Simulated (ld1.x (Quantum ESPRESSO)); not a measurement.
**Pseudopotential generation for Ni: ultrasoft, PBE**

Do these settings give a usable potential? It is generated, then checked for transferability, scattering, ghosts and hardness.

The numbers are computed with ld1.x (Quantum ESPRESSO) 7.5 (PBE, scalar-relativistic, spin-unpolarised reference atom).

### Step 1. The atom and the settings

The settings as typed:

| Item | Value |
| --- | --- |
| element | nickel (Ni, Z = 28) |
| type | ultrasoft |
| frozen core | [Ne] |
| valence charge | 18 |
| reference configuration | 3s2 3p6 3d8 4s2 4p0 |
| partial waves | 3s (bound): rcut 1.00, rcutus 1.25 bohr; 4s (bound): rcut 1.00, rcutus 1.25 bohr; 3p (bound): rcut 1.10, rcutus 1.25 bohr; 4p (bound, empty): rcut 1.10, rcutus 1.25 bohr; 3d (bound): rcut 0.90, rcutus 1.00 bohr; 3d channel at 0.1 Ry: rcut 0.90, rcutus 1.00 bohr |
| local potential | all-electron potential smoothed inside 1.00 bohr (lloc = -1) |
| core correction | Bessel-smoothed model core, default radius (core density twice the valence density) |
| augmentation charge | PSQ, inside the norm-conserving radii |

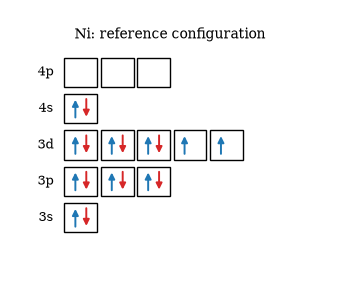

The outer shells as boxes. The arrows follow Hund's rule for the drawing; the calculation itself is spin-unpolarised.

An earlier all-electron run gives the scale for the radii.

All-electron outer shells of the reference configuration (PBE, scalar-relativistic, ld1.x):

| shell | level (eV) | outermost node (bohr) | outermost maximum (bohr) |
| --- | --- | --- | --- |
| 2s | -981.83 | 0.07 | 0.21 |
| 2p | -844.68 | – | 0.16 |
| 3s | -111.06 | 0.30 | 0.64 |
| 3p | -71.39 | 0.27 | 0.65 |
| 3d | -8.87 | – | 0.63 |
| 4s | -5.64 | 0.92 | 2.24 |
| 4p | -1.22 | 1.00 | 3.17 |

### Step 2. Generation

The input, Ni.in:

```
 &input
   title='Ni', zed=28., rel=1, dft='PBE', iswitch=3,
   config='[Ar] 3d8 4s2 4p0',
   nld=3, rlderiv=1.35, eminld=-10.0, emaxld=5.0, deld=0.04
 /
 &inputp
   pseudotype=3, tm=.true., lloc=-1, rcloc=1.00,
   nlcc=.true., new_core_ps=.true.,
   which_augfun='PSQ', rmatch_augfun_nc=.true.,
   file_pseudopw='Ni.UPF', file_wfcaegen='ae.wfc', file_wfcncgen='nc.wfc', file_beta='beta', file_chi='chi', file_wfcusgen='us.wfc'
 /
6
3S  1  0   2.00   0.00  1.00  1.25  0.0
4S  2  0   2.00   0.00  1.00  1.25  0.0
3P  2  1   6.00   0.00  1.10  1.25  0.0
4P  3  1   0.00   0.00  1.10  1.25  0.0
3D  3  2   8.00   0.00  0.90  1.00  0.0
3D  3  2   0.00   0.10  0.90  1.00  0.0
 &test
   configts(1)='3s2 3p6 3d8 4s2 4p0'
 /
```

Started as:

```
$ ld1.x < Ni.in > Ni.out
```

What the program wrote to Ni.out (without the banner and most projector matrices):

```text
     Program LD1 v.7.5
     --------------------------- All-electron run ----------------------------

     Ni
     scalar relativistic calculation

     atomic number is 28.00
     dft =PBE   lsd =0 sic =0 latt =0  beta=0.20 tr2=1.0E-14
     Exchange-correlation= PBE
                           (   1   4   3   4   0   0   0)
     mesh =1195 r(mesh) =  98.77016 a.u. xmin = -7.00 dx = 0.01250
     1 Ry =  13.60569312 eV, c = 137.03599908

     n l     nl                  e(Ry)          e(Ha)          e(eV)
     1 0     1S 1( 2.00)      -603.5861      -301.7930     -8212.2067
     2 0     2S 1( 2.00)       -72.1633       -36.0817      -981.8319
     2 1     2P 1( 6.00)       -62.0831       -31.0415      -844.6830
     3 0     3S 1( 2.00)        -8.1627        -4.0813      -111.0590
     3 1     3P 1( 6.00)        -5.2469        -2.6235       -71.3877
     3 2     3D 1( 8.00)        -0.6522        -0.3261        -8.8739
     4 0     4S 1( 2.00)        -0.4147        -0.2074        -5.6426
     4 1     4P 1( 0.00)        -0.0900        -0.0450        -1.2251

     final scf error:  5.8E-15 reached in  36 iterations

     Etot =   -3041.077413 Ry,   -1520.538706 Ha,  -41375.966038 eV

     Ekin =    3083.311555 Ry,    1541.655777 Ha,   41950.590818 eV
     Encl =   -7298.922555 Ry,   -3649.461277 Ha,  -99306.900411 eV
     Eh   =    1300.991314 Ry,     650.495657 Ha,   17700.888570 eV
     Exc  =    -126.457726 Ry,     -63.228863 Ha,   -1720.545015 eV

     normalization and overlap integrals

     s(1S/1S) =  1.000000  <r> =   0.0541  <r2> =    0.0039  r(max) =   0.0353
     s(2S/2S) =  1.000000  <r> =   0.2449  <r2> =    0.0708  r(max) =   0.2055
     s(2P/2P) =  1.000000  <r> =   0.2153  <r2> =    0.0569  r(max) =   0.1641
     s(3S/3S) =  1.000000  <r> =   0.7400  <r2> =    0.6327  r(max) =   0.6410
     s(3P/3P) =  1.000000  <r> =   0.7785  <r2> =    0.7159  r(max) =   0.6491
     s(3D/3D) =  1.000000  <r> =   1.0109  <r2> =    1.3884  r(max) =   0.6331
     s(4S/4S) =  1.000000  <r> =   2.8073  <r2> =    9.2343  r(max) =   2.2374
     s(4P/4P) =  1.000000  <r> =   4.3854  <r2> =   23.4935  r(max) =   3.1750

     ------------------------ End of All-electron run ------------------------

     --------------------- Generating US pseudopotential ---------------------

      Generating local potential from pseudized AE potential:
      Matching radius rcloc =   1.0000

      Local pseudo, rcloc= 0.993 Estimated cut-off energy=    25.24 Ry

      Computing core charge for nlcc:

       r > 0.35 : true rho core
      Core charge pseudized with two Bessel functions
      Integrated core pseudo-charge :   7.37
      Wfc-us  3S rcutus= 1.243  Estimated cut-off energy=    35.12 Ry
      Wfc-us  4S rcutus= 1.243  Estimated cut-off energy=    71.77 Ry
      Wfc-us  3P rcutus= 1.243  Estimated cut-off energy=    54.22 Ry
      Wfc-us  4P rcutus= 1.243  Estimated cut-off energy=   100.21 Ry
      Wfc-us  3D rcutus= 0.993  Estimated cut-off energy=   115.69 Ry
      Wfc-us  3D rcutus= 0.993  Estimated cut-off energy=   118.94 Ry

     Q pseudized with Bessel functions
     Expected ecutrho=     500.1904 due to l1=  2   l2=  2

     ------------------- End of pseudopotential generation -------------------

     [... the all-electron block is printed once more ...]


     Computing logarithmic derivative in   1.34860
     Computing logarithmic derivative in   1.34860
     Computing the partial wave expansion
     R is outside the sphere for l=    0 j= 0.00
     R is outside the sphere for l=    0 j= 0.00
     R is outside the sphere for l=    1 j= 0.00
     R is outside the sphere for l=    1 j= 0.00
     R is outside the sphere for l=    2 j= 0.00
     R is outside the sphere for l=    2 j= 0.00

     ---------------------- Testing the pseudopotential ----------------------

     Ni
     scalar relativistic calculation

     atomic number is 28.00   valence charge is 18.00
     dft =PBE   lsd =0 sic =0 latt =0  beta=0.20 tr2=1.0E-14
     mesh =1195 r(mesh) =  98.77016 xmin = -7.00 dx = 0.01250

     n l     nl             e AE (Ry)        e PS (Ry)    De AE-PS (Ry)
     1 0     3S   1( 2.00)       -8.16269       -8.16260       -0.00008
     2 1     3P   1( 6.00)       -5.24690       -5.24682       -0.00008
     3 2     3D   1( 8.00)       -0.65222       -0.65217       -0.00005
     2 0     4S   1( 2.00)       -0.41473       -0.41472       -0.00001
     3 1     4P   1( 0.00)       -0.09004       -0.09004       -0.00001

     eps = 4.9E-15  iter =  7

     Etot =   -3041.077413 Ry,   -1520.538706 Ha,  -41375.966038 eV
     Etotps =  -390.426018 Ry,    -195.213009 Ha,   -5312.016591 eV

     Ekin =     128.038925 Ry,      64.019462 Ha,    1742.058316 eV
     Encl =    -792.474420 Ry,    -396.237210 Ha,  -10782.163765 eV
     Ehrt =     303.282150 Ry,     151.641075 Ha,    4126.363863 eV
     Ecxc =     -81.832242 Ry,     -40.916121 Ha,   -1113.384372 eV
     (Ecc =     -41.892994 Ry,     -20.946497 Ha,    -569.983219 eV)
     Epseu=      52.559569 Ry,      26.279785 Ha,     715.109367 eV

     ---------------------- End of pseudopotential test ----------------------
```

Wall time 1.1 s (1 thread of Neoverse-V2, shared host). This counts the later configuration tests of the new file too.

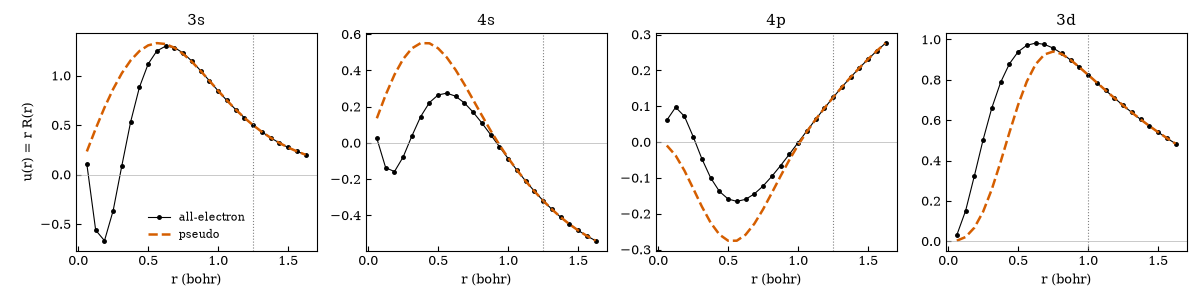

Bound waves of the atom and their pseudo partners (3s, 4s, 4p, 3d), with the matching radii dotted. The curves join 26 sampled radii, too few to resolve the innermost nodes.

### Step 3. Testing the new file in other configurations

The input, Ni.test.in:

```
 &input
   title='Ni', zed=28., rel=1, dft='PBE', iswitch=2,
   config='[Ar] 3d8 4s2 4p0'
 /
 &test
   file_pseudo='Ni.UPF', nconf=8,
   configts(1)='3s2 3p6 3d8 4s2 4p0',
   configts(2)='3s2 3p6 3d8 4s1 4p0',
   configts(3)='3s2 3p6 3d8 4s0 4p0',
   configts(4)='3s2 3p6 3d7 4s0 4p0',
   configts(5)='3s2 3p6 3d8 4s0 4p2',
   configts(6)='3s2 3p6 3d9 4s1 4p0',
   configts(7)='3s2 3p6 3d7 4s2 4p0',
   configts(8)='3s2 3p6 3d8 4s1.5 4p0'
 /
```

Started as:

```
$ ld1.x < Ni.test.in > Ni.test.out
```

Ni.test.out, the pseudopotential blocks:

```text
     ---------------------- Testing the pseudopotential ----------------------

     Ni
     scalar relativistic calculation

     atomic number is 28.00   valence charge is 18.00
     dft =PBE   lsd =0 sic =0 latt =0  beta=0.20 tr2=1.0E-14
     mesh =1195 r(mesh) =  98.77016 xmin = -7.00 dx = 0.01250

     n l     nl             e AE (Ry)        e PS (Ry)    De AE-PS (Ry)
     1 0     3S   1( 2.00)       -8.16269       -8.16260       -0.00008
     2 1     3P   1( 6.00)       -5.24690       -5.24682       -0.00008
     3 2     3D   1( 8.00)       -0.65222       -0.65217       -0.00005
     2 0     4S   1( 2.00)       -0.41473       -0.41472       -0.00001
     3 1     4P   1( 0.00)       -0.09004       -0.09004       -0.00001

     eps = 4.9E-15  iter =  7

     Etot =   -3041.077413 Ry,   -1520.538706 Ha,  -41375.966038 eV
     Etotps =  -390.426018 Ry,    -195.213009 Ha,   -5312.016592 eV

     Ekin =     128.038925 Ry,      64.019462 Ha,    1742.058316 eV
     Encl =    -792.474420 Ry,    -396.237210 Ha,  -10782.163765 eV
     Ehrt =     303.282150 Ry,     151.641075 Ha,    4126.363864 eV
     Ecxc =     -81.832242 Ry,     -40.916121 Ha,   -1113.384372 eV
     (Ecc =     -41.892994 Ry,     -20.946497 Ha,    -569.983219 eV)
     Epseu=      52.559569 Ry,      26.279784 Ha,     715.109366 eV

     ---------------------- End of pseudopotential test ----------------------

     ---------------------- Testing the pseudopotential ----------------------

     Ni
     [...]
     n l     nl             e AE (Ry)        e PS (Ry)    De AE-PS (Ry)
     1 0     3S   1( 2.00)       -8.83216       -8.82158       -0.01059  !
     2 1     3P   1( 6.00)       -5.91742       -5.90558       -0.01183  !
     3 2     3D   1( 8.00)       -1.31740       -1.31072       -0.00668  !
     2 0     4S   1( 1.00)       -0.96899       -0.97028        0.00129
     3 1     4P   1( 0.00)       -0.55731       -0.55838        0.00107

     eps = 6.8E-15  iter = 16

     Etot =   -3040.392221 Ry,   -1520.196111 Ha,  -41366.643535 eV
     Etotps =  -389.740083 Ry,    -194.870041 Ha,   -5302.683966 eV
     dEtot_ae =       0.685191 Ry
     dEtot_ps =       0.685935 Ry,   Delta E=      -0.000744 Ry

     [...]
     ---------------------- End of pseudopotential test ----------------------

     ---------------------- Testing the pseudopotential ----------------------

     Ni
     [...]
     n l     nl             e AE (Ry)        e PS (Ry)    De AE-PS (Ry)
     1 0     3S   1( 2.00)       -9.60968       -9.58968       -0.01999  !
     2 1     3P   1( 6.00)       -6.69549       -6.67275       -0.02274  !
     3 2     3D   1( 8.00)       -2.08483       -2.07192       -0.01291  !
     2 0     4S   1( 0.00)       -1.59120       -1.59346        0.00227
     3 1     4P   1( 0.00)       -1.10409       -1.10698        0.00289

     eps = 6.2E-15  iter = 25

     Etot =   -3039.116953 Ry,   -1519.558476 Ha,  -41349.292622 eV
     Etotps =  -388.462842 Ry,    -194.231421 Ha,   -5285.306218 eV
     dEtot_ae =       1.960460 Ry
     dEtot_ps =       1.963176 Ry,   Delta E=      -0.002716 Ry

     [...]
     ---------------------- End of pseudopotential test ----------------------
```

5 tests gave no usable energy difference (3s2 3p6 3d7 4s0 4p0; 3s2 3p6 3d8 4s0 4p2; 3s2 3p6 3d9 4s1 4p0; 3s2 3p6 3d7 4s2 4p0; others); the test run stopped with "negative rho".

The tests as a table, with energies relative to 3s2 3p6 3d8 4s2 4p0.

```tsv
valence configuration	charge	ΔE all-electron (eV)	error AE − PS (meV)
3s2 3p6 3d8 4s1 4p0	+1	9.322	-10
3s2 3p6 3d8 4s0 4p0	+2	26.673	-37
```

### Step 4. Logarithmic derivatives

Taken from the files of the generation run. The phase is arctan(r·u′/u) with u = r·R, unwrapped, with energies in Ry. A pole is an energy at which the radial function vanishes at the test radius. The pseudo phase is shifted by a multiple of π to meet the all-electron one at the reference energy. Levels narrower than the energy grid can be missing from the poles. Left out: p, where the overlap operator is not positive , so their phases aren't trusted. The last column is the largest difference on the grid between −1 and +1 Ry.

```tsv
channel	radius (bohr)	reference (Ry)	poles AE	poles PS	window around the reference with phases within 0.05 rad (Ry)	largest difference near zero (rad)
s	1.35	-0.41	-7.29	-7.29	the whole range	0.000
d	1.35	-0.65	0.95	0.94	the whole range	0.000
```

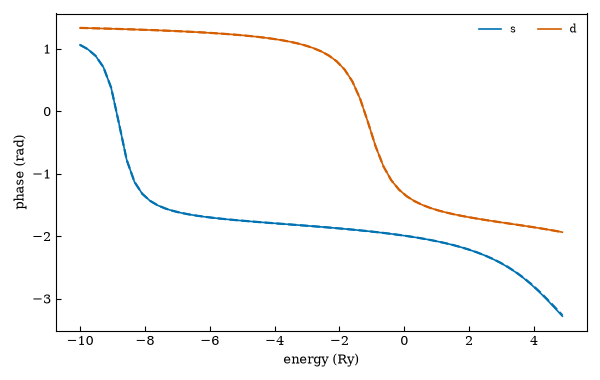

Phases by channel: all-electron solid, pseudo dashed.

### Step 5. Plane-wave convergence, by spherical Bessel functions

This step uses the generator's waves and projectors in a separate script. Basis: spherical Bessel functions vanishing at 20 bohr, q² up to the cutoff; potential fixed at the reference.

No cutoffs are read. The overlap operator is not positive in p (lowest eigenvalue -2.269), so the test is not defined there. The ghost test is not conclusive.

### Step 6. Outcome

| quantity | value |
| --- | --- |
| cutoffs | not determined |
| bound ghosts | not determined |
| largest test error (AE − PS) | -37 meV, for 3s2 3p6 3d8 4s0 4p0 (5 tests unsolved) |
| largest phase difference near zero energy, channels read | 0.000 rad |
| lowest eigenvalue of the overlap (Bessel basis) | -2.269 (p) |
| density cutoff estimated by the generator | 500 Ry |

**Reading.** The overlap operator is not positive definite in p, so a plane-wave run would break down once the basis is large enough. By total energies transferability is fair where solved: the largest error is 37 meV on 26.7 eV, for 3s2 3p6 3d8 4s0 4p0. The test run broke off, so later configurations gave nothing; the verdict rests on few tests. No cutoffs are read. Ghosts could not be judged. Near zero energy the phases of the channels with partial waves that could be evaluated agree within 0.001 rad.
